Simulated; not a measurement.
## Meshes and cutoff for the phonons of ScB (built on the sites of a database entry of LaIn)

Aim: how dense must the meshes and how high the cutoff be for the phonons of ScB (built on the sites of a database entry of LaIn)?

Main program and level: unnamed code; DFT LDA, scalar-relativistic, plane waves, PAW.

The structure was built from a prototype and need not be the compound's stable phase.

## Step 1: The starting structure

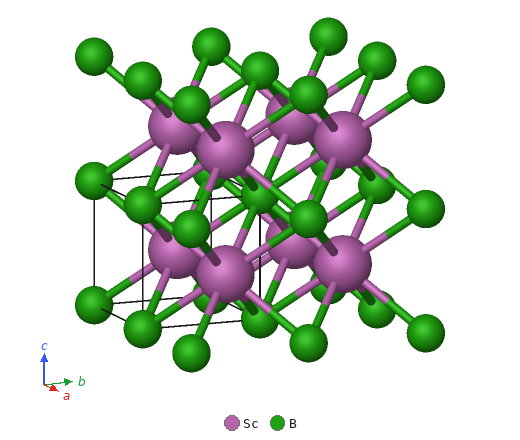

Start, viewed slightly off an axis; scandium purple, boron green. 2×2×2 cells are drawn. Some periodic images of atoms are drawn too.

Structure file:

```cif
data_structure
_symmetry_space_group_name_H-M 'Pm-3m'
_symmetry_Int_Tables_number 221
_cell_length_a 2.9031
_cell_length_b 2.9031
_cell_length_c 2.9031
_cell_angle_alpha 90.000
_cell_angle_beta 90.000
_cell_angle_gamma 90.000
_cell_volume 24.47
loop_
_atom_site_label
_atom_site_type_symbol
_atom_site_symmetry_multiplicity
_atom_site_Wyckoff_symbol
_atom_site_fract_x
_atom_site_fract_y
_atom_site_fract_z
_atom_site_occupancy
Sc1 Sc 1 b 0.50000 0.50000 0.50000 1
B1 B 1 a 0.00000 0.00000 0.00000 1
```

## Step 2: Relaxing to small forces for the phonons

Phonons need a cell at rest on their own settings, so the relaxation is repeated with tight tolerances on forces and stress, using the mesh and the filling of the phonon run that follows.

input.yaml

```yaml
crystal:
  lattice:
    - [2.903057604, 0.0, 0.0]
    - [0.0, 2.903057604, 0.0]
    - [0.0, 0.0, 2.903057604]
  atoms:
    - { symbol: Sc, position: [0.5, 0.5, 0.5] }
    - { symbol: B, position: [0.0, 0.0, 0.0] }
kpoints:
  mp_grid: { grid: [12, 12, 12] }
hamiltonian:
  xc: lda
scf:
  occupations: { method: methfessel_paxton, width: 0.15 }
output:
  forces: true
  stress: true
  eigenvalues: true
  write_density: true
  write_potential: true
  elf: true
  volumetric_format: npy
relax:
  adjacent_minimum: "off"
  f_tol: 0.001
  max_steps: 60
  cell: { stress_tol: 0.01 }
```

Command:

```bash
> dft run input.yaml --threads 8 --pin off --max-ram 14336MiB --backend cpu --events-out ev --progress --plain --runs-dir out
```

Numbers of over 12 decimals in the logs are rounded to 6 here.

Output:

```text
Engine: dft, x86_64-unknown-linux-gnu
Pseudopotentials: kind: paw
Pseudopotential: Sc, paw, valence charge 11, recommended cutoff 420 eV (normal), Sc.paw
Pseudopotential: B, paw, valence charge 3, recommended cutoff 420 eV (normal), B.paw
Functional definition: SPW92
  exchange = slater_x
  correlation = pw_c
Crystal: 2 atoms, lattice volume = 24.466 Å³
Basis set: ecut = 420 eV, 461 PW (Γ)
[...]
--- Relaxed structure (1 steps of the walk, 1 accepted, 1 SCFs on fresh bases) ---
  F+E_penalty+E_count = -2238.87061480 eV   max|allowed force component| = 1.019e-30 eV/Å   (the final SCF, on the basis selected at the relaxed cell)
  cell:  # Å, volume = 24.4662 Å³
    - [2.903057604, 0.0, 0.0]
    - [0.0, 2.903057604, 0.0]
    - [0.0, 0.0, 2.903057604]
  atoms:
    - { symbol: Sc, position: [0.5, 0.5, 0.5] }
    - { symbol: B, position: [0.0, 0.0, 0.0] }
[key lines of the parts left out:]
SCF converged after 4 iterations
Free energy (F): -2238.870615 eV
Fermi energy:    12.498582 eV
P = ⅓ Tr σ = 0.0087 GPa (0.087 kbar)
```

Wall time 0.72 s (8 threads of Intel Xeon Platinum 8488C (Sapphire Rapids), shared host); peak memory 0.4 GiB; 3.4 s of CPU time.

Little changed from the start: no atom moved by 0.005 Å and no cell edge by 0.1 %.

This step gave:

- pressure: 0.008660 GPa
- volume per atom: 12.23 Å³
- gap on the k-mesh: 0 eV

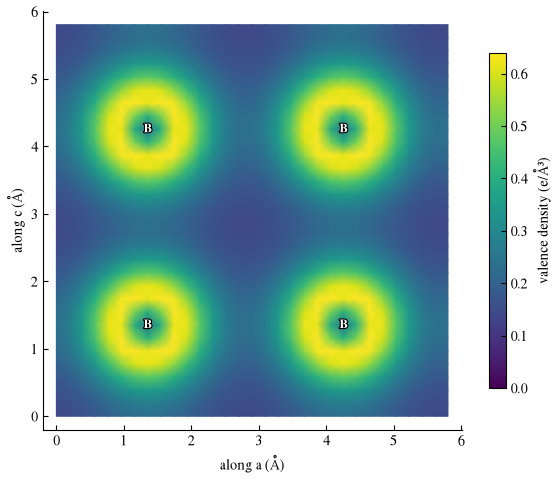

Valence density in the ac plane at fractional y = 0.000, with atoms of B within 0.2 Å of it. It is the smooth field of the valence electrons, not physical close to the nuclei. The map starts off the cell's origin, so that atoms lie inside it.

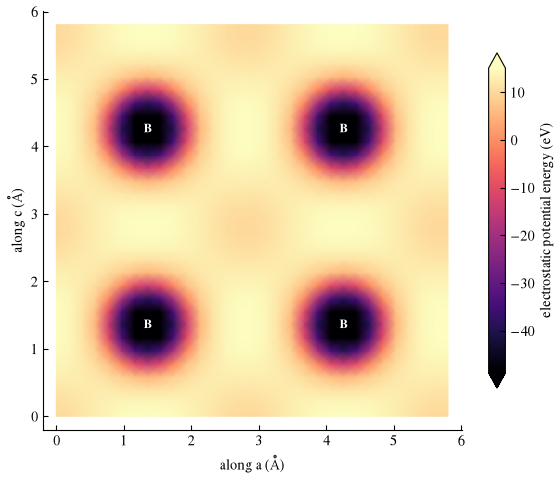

Electrostatic potential energy in the ac plane at fractional y = 0.000, with atoms of B within 0.2 Å of it. With pseudopotentials it is smooth inside the atoms' cores, unlike the true potential. The map starts off the cell's origin, so that atoms lie inside it.

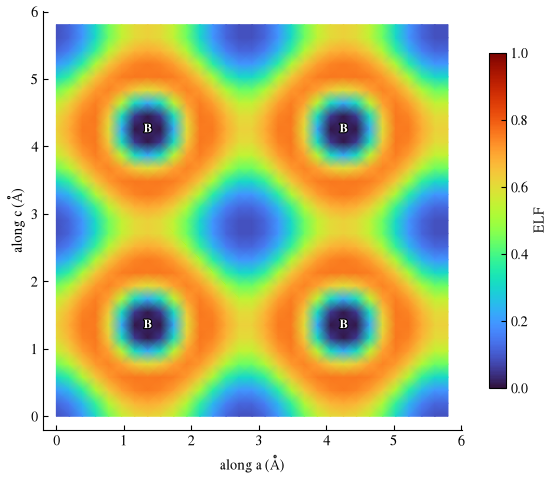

ELF in the ac plane at fractional y = 0.000, with atoms of B within 0.2 Å of it. It is the smooth field of the valence electrons, not physical close to the nuclei. The map starts off the cell's origin, so that atoms lie inside it.

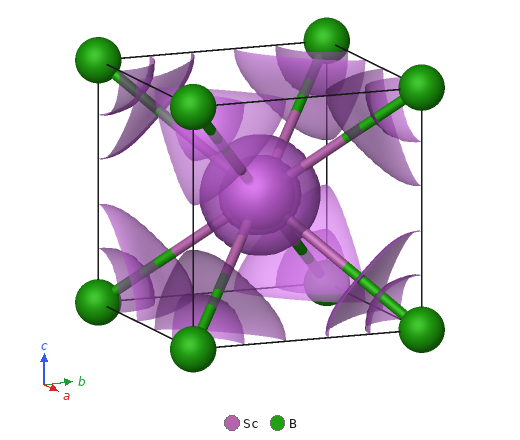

Surface of ELF = 0.68.

The forces vanish by symmetry and the pressure is 0.009 GPa, within the tolerances set. The cell now holds 12.23 Å³/atom.

## Step 3: Response at finite wavevector

Stability and thermal properties need the whole zone. Linear response on a 4×4×4 q mesh gives force constants as far as a supercell of that size would.

input.yaml, the sections that differ from step 2:

```yaml
output:
  eigenvalues: true
phonons:
  method: dfpt
  qmesh: [4, 4, 4]
  temperatures: { t_max: 1000, t_step: 50 }
  qpath:
    path:
      - [[0.0, 0.0, 0.0], [0.0, 0.5, 0.0], [0.5, 0.5, 0.0], [0.0, 0.0, 0.0], [0.5, 0.5, 0.5], [0.0, 0.5, 0.0]]
      - [[0.5, 0.5, 0.5], [0.5, 0.5, 0.0]]
    npoints: 10
# crystal, kpoints, hamiltonian, scf: as in step 2
# relax: removed
```

Output:

```text
[...]
Crystal: 2 atoms, lattice volume = 24.466 Å³
Basis set: ecut = 420 eV, 461 PW (Γ), exchange–correlation on 40×40×40 points (8 copies of the dense FFT grid, shifted against one another)
Bands: 11, of which v1, the nominal top of the filled ones, is band 7 counted from 1 (6 counted from 0)
Symmetry: 48 space group operations
k-points: 84 of 1728
[...]
SCF iter   1: F=—  HF=-2238.890431 eV  |F-HF|=—  |Δ(HF+E_count)|=         —  Δρ=1.38e-2  dr2=8.27e-2  ethr=1.77e-3  ⟨swp⟩=3.9  Hψ=4573  notcnv=0
[...]
SCF iter   7: F=-2238.870615 eV  HF=-2238.870615 eV  |F-HF|=3.18e-12  |Δ(HF+E_count)|=  1.39e-10  S|Δr|=    0.00e0  Δρ=9.47e-8  dr2=3.12e-12  ethr=1.00e-12  ⟨swp⟩=5.2  Hψ=3270  notcnv=0
SCF 1 converged in 7 iterations: F = -2238.870615 eV  dr2 = 3.12e-12
[...]
SCF iter   1: F=—  HF=-2238.870615 eV  |F-HF|=—  |Δ(HF+E_count)|=         —  Δρ=3.65e-7  dr2=1.57e-11  ethr=1.38e-8  ⟨swp⟩=3.0  Hψ=7024  notcnv=0
eigensolver tolerance schedule: the retry pair's looser diagonalisation over-reported the residual by 122645.26 of it (diagonalisation noise at 1.20 of the residual, at the tolerance the schedule requests for it); recorded, not acted on — ethr = c·dr2/N_el stays at c = 1.0e-1
[...]
SCF iter   2: F=-2238.870615 eV  HF=-2238.870615 eV  |F-HF|=4.55e-12  |Δ(HF+E_count)|=   1.57e-9  S|Δr|=    0.00e0  Δρ=2.10e-7  dr2=3.99e-12  ethr=1.00e-12  ⟨swp⟩=1.4  Hψ=2851  notcnv=0
SCF 2 converged in 2 iterations: F = -2238.870615 eV  dr2 = 3.99e-12
phonons: the bands overlap, so this run is a metal and interpolates without the dipole-dipole term. If the crystal is really an insulator or semiconductor, its LO-TO splitting is missing
NSCF: frozen V_eff on 84 k-points
[...]
DFPT response loops at q = (0, 0, 0) (fractional): preconditioner auto → Kerker (q_TF=auto, 2.486 Å⁻¹) (partly filled bands, converged f_vac=0.000); β = 1.00, the filter's whole step (`scf.mixing.beta` (0.50) is not read by the response loops under this deck's `scf.mixing.preconditioner`; to damp them name `kerker` or `kerker_dos`, under which they read `scf.mixing.beta`, and type it under 1.00, their step now; both keys bind the ground state too); Broyden in place of MSR1
[...]
SCF converged after 7 iterations
[...]
Free energy (F): -2238.870615 eV
[...]
Internal energy: -2238.870781 eV  (E = F + TS)
E sigma→0 (E₀):  -2238.870657 eV
Entropy (-TS):   0.000166 eV (0.083 meV/atom)
Fermi energy:    12.498582 eV
[...]
--- Band table (eV; the first three rows and the last of 84) ---
  k-point 0: bands = [... 3 lower, -14.4816, 2.7120, 11.8995, 11.8995, 15.4041, 15.4041, 15.4041, 16.8553]
  k-point 1: bands = [... 3 lower, -14.4767, 2.8428, 11.7696, 11.9555, 15.0260, 15.0260, 15.3714, 16.8720]
  k-point 2: bands = [... 3 lower, -14.4634, 3.2230, 11.2726, 12.1140, 14.3770, 14.3770, 15.5055, 16.9180]
  k-point 83: bands = [... 3 lower, -14.9668, 8.5687, 8.5687, 8.5687, 10.3918, 18.2716, 18.2716, 20.1139]
--- Phonons (Γ-DFPT): 2 representative perturbations + reference (Σ response iterations 6) ---
  ASR residual: 7.503e-5 → 0.000e0 eV/Å²; symmetrization residual: 4.710e-8 eV/Å²
  ASR residual per site (eV/Å²): 7.50e-5 9.64e-6
  Γ frequencies (cm⁻¹): 0.00 0.00 0.00 359.78 359.78 359.78
--- Phonons (arbitrary-q DFPT): 10 irreducible q on the 4×4×4 mesh ---
  q = [0.0000, 0.0000, 0.0000] (star 1, of the zone-centre solve; hermiticity 2.27e-8, symmetrization 7.52e-13): -0.00 0.00 0.00 359.78 359.78 359.78
  q = [0.0000, 0.0000, 0.2500] (star 6, 4 solved perturbations in 1848 linear systems a pass and spin channel, the states on 588 of 1728 k-point pairs; hermiticity 5.73e-8, symmetrization 2.32e-13): 130.59 130.59 205.95 353.49 353.49 432.63
[...]
q = [0.0000, 0.2500, -0.5000] (star 12, 6 solved perturbations on 588 of 1728 k-point pairs; hermiticity 4.51e-8, symmetrization 8.84e-10): 134.60 162.31 224.20 368.64 469.66 496.18
[...]
sum rule: each row above includes the acoustic sum rule's correction from the zone centre's row sums; it moved no ω² by more than (0.67 cm⁻¹)²
  mesh force constants: q→R imaginary residual 3.63e-18; ASR residual 7.503e-5 → 0.000e0 eV/Å²; symmetrization residual 7.105e-15 eV/Å²
  interpolated dispersion: 62 rows × 6 modes
  density of states and harmonic sums: on the 24×24×24 q-mesh, interpolated from the force constants of a 4×4×4 supercell (no non-analytic term)
  largest difference from the sums on the solved wave vectors: F 9.17e-3 eV, S 1.32e-5 and C_V 4.02e-6 eV/K
  zero-point energy: 0.114674 eV/cell   skipped modes (ω ≤ 0): 3   left out of the sums: 3.62e-5 of the cell's modes: C_V's classical limit lies that fraction below 3 k_B per atom; for a crystal, a wire or a layer, F and S can be off by more, and a phonons.interpolated_qmesh denser along its periods is the remedy for the sampling
```

Wall time 42 s (8 threads); peak memory 1.1 GiB.

Numbers from this step:

| Quantity | Value |
| --- | --- |
| sum-rule residual before enforcement | 7.50e-5 eV/Å² |
| lowest frequency on the path | 0 cm⁻¹ |
| point group | m-3m |
| highest frequency on the path or at a solved wavevector | 532.9 cm⁻¹ |
| mean frequency | 308.3 cm⁻¹ |
| Debye temperature (second moment) | 631 K |
| logarithmic mean frequency | 269.6 cm⁻¹ |
| highest optical mode at the zone centre (no LO-TO term) | 359.8 cm⁻¹ |
| lowest optical zone-centre mode | 359.8 cm⁻¹ |
| lowest mode on the q mesh (acoustic modes at Γ apart) | 82.93 cm⁻¹ |
| zero-point energy per atom | 57.34 meV |
| heat capacity at 300 K | 20.40 J/(mol atoms K) |
| vibrational entropy at 300 K | 21.03 J/(mol atoms K) |

Frequencies (cm⁻¹) solved at each irreducible wavevector; negative means imaginary. Frequencies by wavevector, by row:

| q in reciprocal lattice units | star | mode 1 | mode 2 | mode 3 | mode 4 | mode 5 | mode 6 |
| --- | --- | --- | --- | --- | --- | --- | --- |
| 0 0 0 | 1 | 0 | 0 | 0 | 359.8 | 359.8 | 359.8 |
| 0 0 0.25 | 6 | 130.6 | 130.6 | 205.9 | 353.5 | 353.5 | 432.6 |
| 0 0 -0.5 | 3 | 177.9 | 177.9 | 349.1 | 351.7 | 351.7 | 457.5 |
| 0 0.25 0.25 | 12 | 82.9 | 139 | 261.2 | 359.8 | 433.1 | 450.9 |
| 0 0.25 -0.5 | 12 | 134.6 | 162.3 | 224.2 | 368.6 | 469.7 | 496.2 |
| 0 -0.5 -0.5 | 3 | 89.7 | 115.2 | 115.2 | 391.8 | 532.9 | 532.9 |
| 0.25 0.25 0.25 | 8 | 168.8 | 168.8 | 204.4 | 420.4 | 420.4 | 487.9 |
| 0.25 0.25 -0.5 | 12 | 93 | 243 | 251.8 | 358 | 496.4 | 508.9 |
| 0.25 -0.5 -0.5 | 6 | 218.9 | 218.9 | 239.6 | 425.4 | 511.4 | 511.4 |
| -0.5 -0.5 -0.5 | 1 | 312.6 | 312.6 | 312.6 | 490.6 | 490.6 | 490.6 |

Interpolated from a 4×4×4 q mesh. The phonon branches at the labelled points (cm⁻¹):

| point | branch 1 | branch 2 | branch 3 | branch 4 | branch 5 | branch 6 |
| --- | --- | --- | --- | --- | --- | --- |
| Γ | 0 | 0 | 0 | 360 | 360 | 360 |
| X | 178 | 178 | 349 | 352 | 352 | 458 |
| M | 90 | 115 | 115 | 392 | 533 | 533 |
| Γ | 0 | 0 | 0 | 360 | 360 | 360 |
| R | 313 | 313 | 313 | 491 | 491 | 491 |
| X | 178 | 178 | 349 | 352 | 352 | 458 |
| jump to R | 313 | 313 | 313 | 491 | 491 | 491 |
| M | 90 | 115 | 115 | 392 | 533 | 533 |

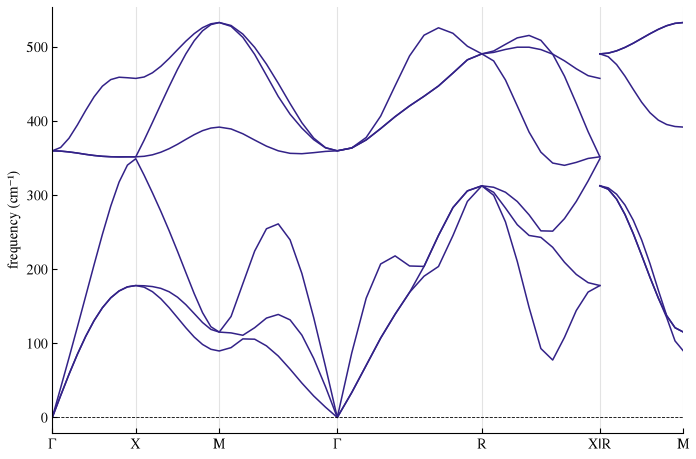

Phonon branches along the path.

Symmetry leaves 10 wavevectors to solve. The lowest mode among them, the acoustic zeros apart, lies at q = (0, 0.25, 0.25) and is real, 82.9 cm⁻¹.

## Step 4: Another q mesh, q mesh 2×2×2

The q mesh is changed to 2×2×2, to see how far the force constants must reach.

Changes to input.yaml since step 3:

```diff
@@ -18,3 +18,3 @@
   method: dfpt
-  qmesh: [4, 4, 4]
+  qmesh: [2, 2, 2]
   temperatures: { t_max: 1000, t_step: 50 }
```

Output:

```text
[...]
Crystal: 2 atoms, lattice volume = 24.466 Å³
Basis set: ecut = 420 eV, 461 PW (Γ), exchange–correlation on 40×40×40 points (8 copies of the dense FFT grid, shifted against one another)
Bands: 11, of which v1, the nominal top of the filled ones, is band 7 counted from 1 (6 counted from 0)
Symmetry: 48 space group operations
k-points: 84 of 1728
[...]
SCF iter   1: F=—  HF=-2238.890431 eV  |F-HF|=—  |Δ(HF+E_count)|=         —  Δρ=1.38e-2  dr2=8.27e-2  ethr=1.77e-3  ⟨swp⟩=3.9  Hψ=4573  notcnv=0
[...]
SCF iter   7: F=-2238.870615 eV  HF=-2238.870615 eV  |F-HF|=3.18e-12  |Δ(HF+E_count)|=  1.39e-10  S|Δr|=    0.00e0  Δρ=9.47e-8  dr2=3.12e-12  ethr=1.00e-12  ⟨swp⟩=5.2  Hψ=3270  notcnv=0
SCF 1 converged in 7 iterations: F = -2238.870615 eV  dr2 = 3.12e-12
[...]
SCF iter   2: F=-2238.870615 eV  HF=-2238.870615 eV  |F-HF|=4.55e-12  |Δ(HF+E_count)|=   1.57e-9  S|Δr|=    0.00e0  Δρ=2.10e-7  dr2=3.99e-12  ethr=1.00e-12  ⟨swp⟩=1.4  Hψ=2851  notcnv=0
SCF 2 converged in 2 iterations: F = -2238.870615 eV  dr2 = 3.99e-12
[...]
SCF converged after 7 iterations
[...]
Free energy (F): -2238.870615 eV
[...]
Internal energy: -2238.870781 eV  (E = F + TS)
E sigma→0 (E₀):  -2238.870657 eV
Entropy (-TS):   0.000166 eV (0.083 meV/atom)
Fermi energy:    12.498582 eV
[...]
--- Band table (eV; the first three rows and the last of 84) ---
  k-point 0: bands = [... 3 lower, -14.4816, 2.7120, 11.8995, 11.8995, 15.4041, 15.4041, 15.4041, 16.8553]
  k-point 1: bands = [... 3 lower, -14.4767, 2.8428, 11.7696, 11.9555, 15.0260, 15.0260, 15.3714, 16.8720]
  k-point 2: bands = [... 3 lower, -14.4634, 3.2230, 11.2726, 12.1140, 14.3770, 14.3770, 15.5055, 16.9180]
  k-point 83: bands = [... 3 lower, -14.9668, 8.5687, 8.5687, 8.5687, 10.3918, 18.2716, 18.2716, 20.1139]
[...]
ASR residual: 7.503e-5 → 0.000e0 eV/Å²; symmetrization residual: 4.710e-8 eV/Å²
  ASR residual per site (eV/Å²): 7.50e-5 9.64e-6
  Γ frequencies (cm⁻¹): 0.00 0.00 0.00 359.78 359.78 359.78
--- Phonons (arbitrary-q DFPT): 4 irreducible q on the 2×2×2 mesh ---
[...]
interpolated dispersion: 62 rows × 6 modes
[...]
```

The job ended after 8 s (8 threads; peak memory 0.68 GiB).

This step gave:

| Quantity | Value |
| --- | --- |
| mean frequency | 310.7 cm⁻¹ |
| lowest mode on the q mesh (acoustic modes at Γ apart) | 89.71 cm⁻¹ |

Frequencies (cm⁻¹) solved at each irreducible wavevector; negative means imaginary. Frequencies by wavevector, by row:

| q in reciprocal lattice units | star | mode 1 | mode 2 | mode 3 | mode 4 | mode 5 | mode 6 |
| --- | --- | --- | --- | --- | --- | --- | --- |
| 0 0 0 | 1 | 0 | 0 | 0 | 359.8 | 359.8 | 359.8 |
| 0 0 -0.5 | 3 | 177.9 | 177.9 | 349.1 | 351.7 | 351.7 | 457.5 |
| 0 -0.5 -0.5 | 3 | 89.7 | 115.2 | 115.2 | 391.8 | 532.9 | 532.9 |
| -0.5 -0.5 -0.5 | 1 | 312.6 | 312.6 | 312.6 | 490.6 | 490.6 | 490.6 |

Interpolated from a 2×2×2 q mesh, rough between the solved points. The phonon branches at the labelled points (cm⁻¹):

(Unchanged from step 3.)

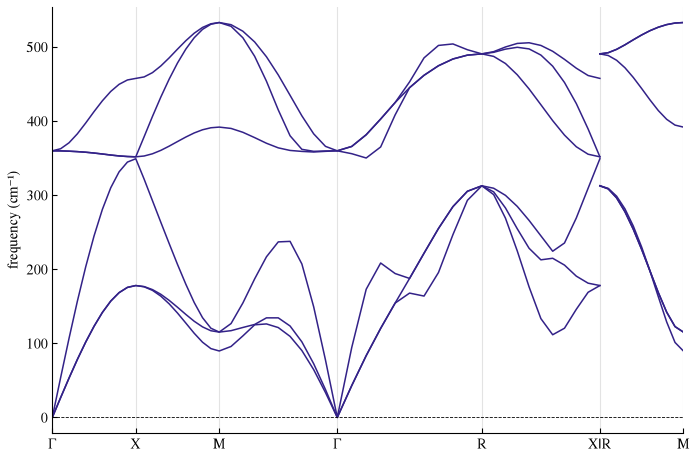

Phonon branches along the path.

The mean frequency is 310.7 cm⁻¹, +2.4 cm⁻¹ against the base run.

The highest branch reaches 533 cm⁻¹ on this path, at M. No branch goes imaginary on this path.

## Step 5: Another q mesh, q mesh 3×3×3

The q mesh is changed to 3×3×3, to see how far the force constants must reach.

Changes to input.yaml since step 4:

```diff
@@ -18,3 +18,3 @@
   method: dfpt
-  qmesh: [2, 2, 2]
+  qmesh: [3, 3, 3]
   temperatures: { t_max: 1000, t_step: 50 }
```

Output:

```text
[...]
Crystal: 2 atoms, lattice volume = 24.466 Å³
Basis set: ecut = 420 eV, 461 PW (Γ), exchange–correlation on 40×40×40 points (8 copies of the dense FFT grid, shifted against one another)
Bands: 11, of which v1, the nominal top of the filled ones, is band 7 counted from 1 (6 counted from 0)
Symmetry: 48 space group operations
k-points: 84 of 1728
[...]
interpolated dispersion: 62 rows × 6 modes
[...]
zero-point energy: 0.114635 eV/cell   skipped modes (ω ≤ 0): 5, of them read as no rigid motion or as one in doubt: 2 (2.592e-3 modes/cell left out, lowest -25.34 cm⁻¹)   left out of the sums: 4.86e-4 of the cell's modes: C_V's classical limit lies that fraction below 3 k_B per atom; for a crystal, a wire or a layer, F and S can be off by more, and a phonons.interpolated_qmesh denser along its periods is the remedy for the sampling
[key lines of the parts left out:]
SCF converged after 7 iterations
Free energy (F): -2238.870615 eV
Fermi energy:    12.498582 eV
```

Wall time 20 s (8 threads); peak memory 1.1 GiB; 2.2 min of CPU time.

[end of part 1 of 3]

[Logs are printed without paths, hosts, clocks, repeated set-up lines and the standing remarks that a program may print on its own settings, such as how far it seeks lower states.]

[Hosts, paths, dates, database ids (printed as entryN), source tags and the programs' standing remarks are cut or masked in the printed files.]
